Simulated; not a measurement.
C₂H₉BSSi

Input

```
crystal:
  periodic: [false, false, false]
  atoms:
    - { symbol: C, position_ang: [-1.3938, 1.116, 0.1398] }
    - { symbol: B, position_ang: [0.0986, 0.8732, 0.3838] }
    - { symbol: S, position_ang: [0.9173, 1.6265, 1.8776] }
    - { symbol: C, position_ang: [1.0299, 0.0362, -0.6602] }
    - { symbol: Si, position_ang: [0.4101, -1.7695, -0.6706] }
    - { symbol: H, position_ang: [-1.8467, 1.827, 0.9296] }
    - { symbol: H, position_ang: [-1.9781, 0.2074, 0.1242] }
    - { symbol: H, position_ang: [-1.5284, 1.6868, -0.8566] }
    - { symbol: H, position_ang: [0.677, 0.5036, 2.7131] }
    - { symbol: H, position_ang: [0.8353, 0.4518, -1.6506] }
    - { symbol: H, position_ang: [2.0189, 0.0651, -0.3567] }
    - { symbol: H, position_ang: [1.2787, -2.5242, -1.5547] }
    - { symbol: H, position_ang: [0.4843, -2.2846, 0.6899] }
    - { symbol: H, position_ang: [-1.0161, -1.8447, -1.0799] }
basis:
  gaussian: { orbitals: def2-SVP }
hamiltonian:
  xc: b3lyp
relax:
  f_tol: 0.02
  max_steps: 50
output:
  orbitals: {}
```

Launched as:

```sh
dft run input.yaml --threads 2 --pin off --max-ram 3072MiB --backend cpu --events-out ev --progress --plain --runs-dir out
```

The fields are those of the run's last geometry, not of the input's.

Computed with an electronic-structure code, RKS B3LYP/def2-SVP.

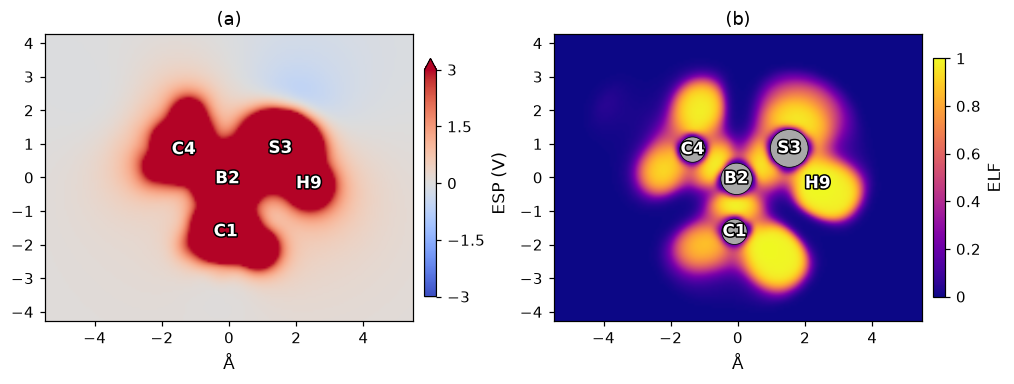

Figure 1. (a) electrostatic potential; (b) ELF on the plane of atoms S3, B2 and C4. Grey discs cover the atomic cores in the ELF map.

Question: What do the fields say about this system?

Answer: Atoms in the plane: C, B, S and H. C–B (1.57 Å): the ELF peaks at about 0.95 between the atoms; localised, covalent bonding. B–S (1.81 Å): the ELF peaks at about 0.95 between the atoms (a covalent bond). S–H (1.35 Å): the ELF climbs to about 1 towards the hydrogen, as it does in any bond to H. The ELF also peaks beside S3, away from the bonds: lone-pair regions. In this plane, outside the dense part of the molecule, the potential is most negative (−0.6 V) near S3.

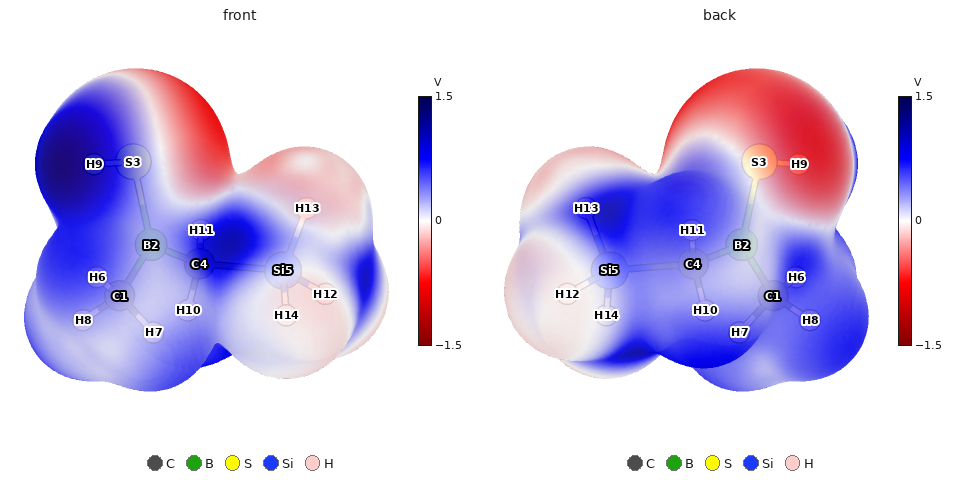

Figure 2. The electrostatic potential painted on the density surface at 0.002 e/bohr³, seen from the front and from behind; the colour scale runs from red (negative) to blue (positive).

Question: Which sites attract a positive test charge, and which a negative one?

Answer: A positive charge is drawn to the negative regions and a negative charge to the positive ones. The most negative region (about −0.7 V) lies over S3, the most positive (about +1.2 V) over H9.

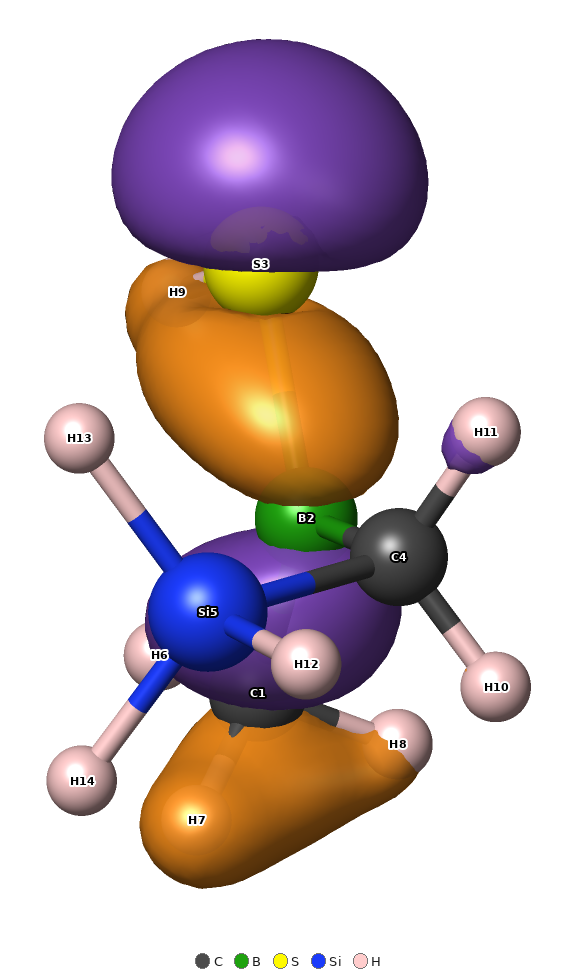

Figure 3. The HOMO−1 at ±0.15 Å⁻³ᐟ² (orange and purple are the two phases), seen at an oblique angle.

Question: What is the character of this orbital?

Answer: By Hirshfeld shares it lies mainly on S3 (about 50 %), C1 (about 20 %) and B2 (about 15 %). Its energy is −8.35 eV.

Cost: the B3LYP/def2-SVP relaxation behind this (14 atoms in its input) took 33 s of wall time on 2 threads of AMD EPYC 9R45 (Zen 5), with a peak memory of 0.32 GiB. The host was shared with other jobs. The program was a development build.
